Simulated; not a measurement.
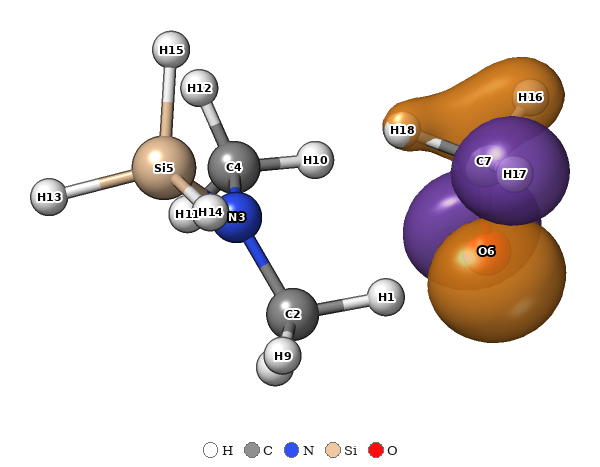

C$_{2}$H$_{9}$NSi···CH$_{3}$O (doublet). The HOMO−1 (α) at ±0.15 Å⁻³ᐟ² (orange and purple are the two phases), seen from one side.

A transition-state structure; geometry: PBE0-D4/def2-TZVP.

All numbers below come from an electronic-structure code, UKS PBE0-D4/def2-TZVPP.

The calculation's input:

```
crystal:
  periodic: [false, false, false]
  atoms:
    - {symbol: H, position_ang: [0.127132, -1.605498, 0.227538]}
    - {symbol: C, position_ang: [-0.440328, -0.907792, 1.016539]}
    - {symbol: N, position_ang: [-0.615838, 0.376460, 0.461362]}
    - {symbol: C, position_ang: [-1.578444, 0.446812, -0.615771]}
    - {symbol: Si, position_ang: [0.123675, 1.798952, 1.114537]}
    - {symbol: O, position_ang: [0.791818, -2.135368, -0.888387]}
    - {symbol: C, position_ang: [1.647612, -1.141516, -1.298046]}
    - {symbol: H, position_ang: [-1.385775, -1.434899, 1.189462]}
    - {symbol: H, position_ang: [0.170934, -0.894871, 1.919061]}
    - {symbol: H, position_ang: [-1.342555, -0.304747, -1.376705]}
    - {symbol: H, position_ang: [-2.598294, 0.258558, -0.256973]}
    - {symbol: H, position_ang: [-1.557739, 1.431970, -1.085510]}
    - {symbol: H, position_ang: [-0.766332, 2.532665, 2.059026]}
    - {symbol: H, position_ang: [1.345240, 1.374891, 1.841059]}
    - {symbol: H, position_ang: [0.449905, 2.717824, -0.007244]}
    - {symbol: H, position_ang: [1.721955, -1.145141, -2.396391]}
    - {symbol: H, position_ang: [2.657720, -1.225584, -0.869629]}
    - {symbol: H, position_ang: [1.249312, -0.142915, -1.033928]}
basis:
  gaussian: {orbitals: def2-TZVPP}
magnetization: {spin_polarized: true, initial_magnetization: 1}
hamiltonian: {xc: pbe0, dispersion: d4}
output: {orbitals: {seedname: orbitals}}
```

Launched as:

```sh
dft run in.yaml --threads 5 --pin off --events-out ev --progress --plain --max-ram 66560MiB --backend cuda --devices 0, --max-vram 37GiB
```

> Where does this orbital lie, and at what energy?

By Hirshfeld shares it lies mainly on O6 (about 65 %), C7 (about 15 %) and H17 (about 10 %); largely a lone pair of O6. Its energy is −7.29 eV.

Time and hardware: the PBE0-D4/def2-TZVPP run behind this (18 atoms in its input) took 14 s (wall time) on one NVIDIA H100 GPU, with 5 threads of AMD EPYC 7R13. The host and GPU were shared with other jobs. The program was a development build.
